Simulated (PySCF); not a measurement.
## Spin–spin coupling calculation, with input and output: C6H4F4

- system: C6H4F4
- method: PBE0/LANL2DZ indirect spin-spin coupling, non-relativistic, gas phase (PySCF 2.14.0)

Some settings of this run were made unusual or wrong on purpose. The geometry comes from this level: GFN2-xTB.

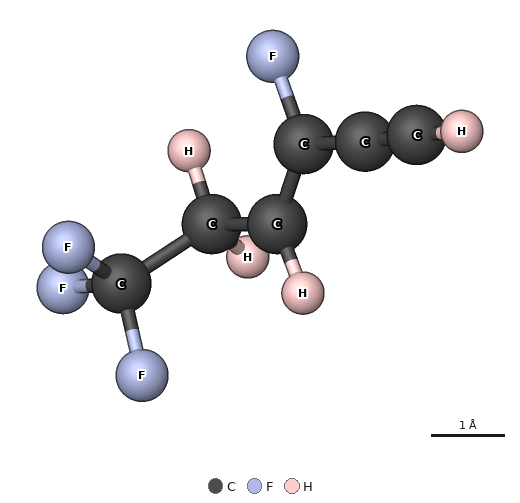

Figure 1. The input geometry (ball-and-stick view, seen at a tilt). Bond lengths as drawn: C–C 1.20 to 1.52 Å, C–F 1.34 to 1.35 Å and C–H 1.05 to 1.09 Å.

### Input file
```
{"job": {"kind": "j", "xc": "PBE0", "basis": "LANL2DZ", "scf": {"guess": "1e", "max_cycle": 82}}, "charge": 0, "multiplicity": 1}
C      3.691476    -0.231564     0.032553
C      2.540330     0.106503     0.076348
C      1.205356     0.558681     0.176989
F      1.036308     1.639276     0.969986
C      0.164875     0.011926    -0.449563
C     -1.238383     0.514422    -0.318460
C     -2.143278    -0.571568     0.240711
F     -3.418375    -0.162376     0.323539
F     -1.782772    -0.957112     1.471210
F     -2.146207    -1.675992    -0.521624
H      4.689601    -0.550988    -0.023650
H      0.329990    -0.850363    -1.075553
H     -1.642263     0.796789    -1.294945
H     -1.287336     1.371894     0.355359
```

The first line tells a small driver script what to run in PySCF; the rest is the geometry in Å.

Launched with:
```bash
OMP_NUM_THREADS=1 python <driver script> task.json out
```

### Log
```
final grid: 135152 points
cycle   1  E = -372.4709471039  dE =  1.954e+02  |g| = 9.395e+00  |ddm| = 7.769e+02
cycle   2  E = -355.1374755031  dE =  1.733e+01  |g| = 7.456e+00  |ddm| = 7.791e+02
cycle   3  E = -407.3966649219  dE = -5.226e+01  |g| = 9.203e+00  |ddm| = 1.012e+02
cycle   4  E = -604.0007241276  dE = -1.966e+02  |g| = 6.888e+00  |ddm| = 9.376e+01
cycle   5  E = -609.8463963006  dE = -5.846e+00  |g| = 5.650e+00  |ddm| = 4.839e+00
cycle   6  E = -609.0433835448  dE =  8.030e-01  |g| = 6.096e+00  |ddm| = 4.157e+00
cycle   7  E = -609.0810024632  dE = -3.762e-02  |g| = 6.063e+00  |ddm| = 3.020e-01
cycle   8  E = -608.0962774652  dE =  9.847e-01  |g| = 6.111e+00  |ddm| = 1.973e+00
cycle   9  E = -607.8921991083  dE =  2.041e-01  |g| = 6.135e+00  |ddm| = 3.485e-01
cycle  10  E = -500.4525539626  dE =  1.074e+02  |g| = 1.178e+01  |ddm| = 9.165e+01
cycle  11  E = -515.5247672007  dE = -1.507e+01  |g| = 9.853e+00  |ddm| = 9.765e+01
cycle  12  E = -593.6487414349  dE = -7.812e+01  |g| = 7.779e+00  |ddm| = 4.063e+01
cycle  13  E = -628.8828335299  dE = -3.523e+01  |g| = 1.839e+00  |ddm| = 1.788e+01
cycle  14  E = -629.0351564888  dE = -1.523e-01  |g| = 1.661e+00  |ddm| = 2.855e+00
cycle  15  E = -629.5985493187  dE = -5.634e-01  |g| = 4.466e-01  |ddm| = 1.649e+00
cycle  16  E = -629.6188962064  dE = -2.035e-02  |g| = 3.352e-01  |ddm| = 5.494e-01
cycle  17  E = -629.6443221965  dE = -2.543e-02  |g| = 1.646e-01  |ddm| = 3.344e-01
cycle  18  E = -629.6506397604  dE = -6.318e-03  |g| = 9.892e-02  |ddm| = 2.044e-01
cycle  19  E = -629.6526228518  dE = -1.983e-03  |g| = 4.261e-02  |ddm| = 1.336e-01
cycle  20  E = -629.6529330618  dE = -3.102e-04  |g| = 1.273e-02  |ddm| = 4.469e-02
cycle  21  E = -629.6529695193  dE = -3.646e-05  |g| = 2.337e-03  |ddm| = 1.414e-02
cycle  22  E = -629.6529707784  dE = -1.259e-06  |g| = 1.046e-03  |ddm| = 3.327e-03
cycle  23  E = -629.6529710182  dE = -2.398e-07  |g| = 2.608e-04  |ddm| = 1.154e-03
cycle  24  E = -629.6529710323  dE = -1.411e-08  |g| = 8.646e-05  |ddm| = 3.218e-04
cycle  25  E = -629.6529710333  dE = -1.025e-09  |g| = 5.997e-05  |ddm| = 1.346e-04
cycle  26  E = -629.6529710342  dE = -8.833e-10  |g| = 1.242e-05  |ddm| = 6.347e-05
converged SCF energy = -629.6529710342

Indirect spin-spin couplings (Hz)
  i      j    bonds     total        FC       PSO       DSO        SD
  0 C    3 F    3      4.228    10.165    -0.965    -0.274    -4.698
  0 C    7 F    6      0.322     0.423     0.157    -0.173    -0.084
  0 C   10 H    1    274.054   275.230    -1.751     0.574         -
  0 C   11 H    4     -2.618    -2.443    -0.073    -0.103         -
  0 C   12 H    5      3.415     3.509     0.114    -0.208         -
  1 C    3 F    2     35.781    37.459    -3.837     0.042     2.117
  1 C    7 F    5      0.919     0.897     0.116    -0.177     0.083
  1 C   10 H    2     37.774    34.382     4.522    -1.131         -
  1 C   11 H    3      6.776     6.553     0.037     0.186         -
  1 C   12 H    4     -4.931    -4.835     0.097    -0.194         -
  1 C   13 H    4     -0.691    -0.613     0.123    -0.201         -
  2 C    3 F    1   -283.388  -280.478    -4.507     1.221     0.377
  2 C    7 F    4      1.080     1.061     0.494    -0.195    -0.281
  2 C    9 F    4      0.539     0.132     0.337    -0.090     0.161
  2 C   10 H    3      6.746     7.147     0.002    -0.402         -
  2 C   11 H    2      3.219     4.608    -1.283    -0.106         -
  2 C   12 H    3     11.006    11.132     0.072    -0.199         -
  2 C   13 H    3      5.604     5.804    -0.411     0.212         -
  3 F    4 C    2     32.216    42.979   -24.208    -0.060    13.504
  3 F    5 C    3     -2.057     1.045    -3.308     0.174     0.031
  3 F    6 C    4      6.561     6.066     0.039     0.039     0.416
  3 F    7 F    5     -0.425     0.515    -0.099    -0.441    -0.399
  3 F    8 F    5      0.849     0.125     0.700     0.232    -0.208
  3 F    9 F    5      2.871     2.623     0.893    -0.688     0.042
  3 F   10 H    4     -4.704    -4.375     0.182    -1.129     0.617
  3 F   11 H    3     13.032    19.186    -4.089    -1.944    -0.121
  3 F   12 H    4      7.109     8.862    -0.717    -0.632    -0.403
  3 F   13 H    4      0.589     0.584    -1.491     1.784    -0.288
  4 C    7 F    3      8.748     8.414     0.315    -0.237     0.257
  4 C    8 F    3     -0.849    -0.783    -0.357     0.201     0.091
  4 C    9 F    3      0.860     1.446    -0.655     0.215    -0.147
  4 C   10 H    4     -5.132    -4.829    -0.042    -0.261         -
  4 C   11 H    1    193.024   191.861    -0.031     1.194         -
  4 C   12 H    2    -12.281   -12.371     0.023     0.068         -
  4 C   13 H    2     -7.210    -7.149    -0.132     0.071         -
  5 C    7 F    2     35.437    38.580    -3.901     0.135     0.623
  5 C    8 F    2     31.037    33.163    -3.219     0.144     0.949
  5 C    9 F    2     28.285    30.371    -3.236     0.133     1.018
  5 C   10 H    5      0.453     0.597     0.051    -0.195         -
  5 C   11 H    2     -0.757    -0.657    -0.052    -0.049         -
  5 C   12 H    1    157.363   155.645     0.495     1.222         -
  5 C   13 H    1    157.010   155.339     0.390     1.281         -
  6 C    7 F    1   -331.170  -306.832   -34.675     1.677     8.660
  6 C    8 F    1   -335.905  -309.279   -36.542     1.714     8.201
  6 C    9 F    1   -331.150  -307.195   -34.238     1.703     8.581
  6 C   10 H    6     -1.450    -1.378     0.044    -0.116         -
  6 C   11 H    3      3.254     3.026    -0.034     0.262         -
  6 C   12 H    2     -8.357    -8.755    -0.012     0.410         -
  6 C   13 H    2     -5.771    -6.184    -0.019     0.432         -
  7 F    8 F    2    143.931    95.215    -8.522     0.227    57.011
  7 F    9 F    2    150.698    97.362    -4.898     0.214    58.021
  7 F   10 H    7     -0.542    -0.216     0.265    -0.612     0.021
  7 F   11 H    4     -1.131    -0.594     0.567    -1.157     0.053
  7 F   12 H    3     -0.645    -0.500     0.068     0.418    -0.631
  7 F   13 H    3     -0.262    -0.301     0.163     0.416    -0.539
  8 F    9 F    2    140.783    93.639   -10.461     0.291    57.314
  8 F   10 H    7     -0.386    -0.052     0.021    -0.392     0.038
  8 F   11 H    4      0.251     0.064     0.577    -0.155    -0.235
  8 F   12 H    3     21.739    23.062     0.536    -1.842    -0.018
  8 F   13 H    3      1.028     0.734     0.326     0.490    -0.521
  9 F   10 H    7     -0.324    -0.026     0.087    -0.389     0.004
  9 F   11 H    4      0.864     0.613    -1.054     1.388    -0.084
  9 F   12 H    3      0.633     0.299     0.522     0.293    -0.480
  9 F   13 H    3     22.501    23.795     0.512    -1.782    -0.025
 10 H   11 H    5      0.953     1.552     0.034    -0.634         -
 10 H   12 H    6     -2.635    -2.102     0.206    -0.738         -
 10 H   13 H    6     -0.716    -0.085     0.207    -0.839         -
 11 H   12 H    3      5.368     5.339     0.171    -0.141         -
 11 H   13 H    3      9.820    11.447     0.771    -2.398         -
 12 H   13 H    2    -17.801   -17.198     0.747    -1.350         -
```

### What the run reported

```tsv
quantity	value
outcome	converged
total energy	−629.652971 hartree
HOMO	−7.68 eV
LUMO	−1.36 eV
dipole moment	2.99 D
hardware	1 CPU thread, shared host
wall time	25 s
peak memory	0.73 GiB
```

### Diagnosis

Some settings of this run were drawn to be unusual or wrong. It converged; results that depend on the unusual settings are not reference values.

Hardware: one thread of Arm Neoverse V2. The machine was shared with other jobs.
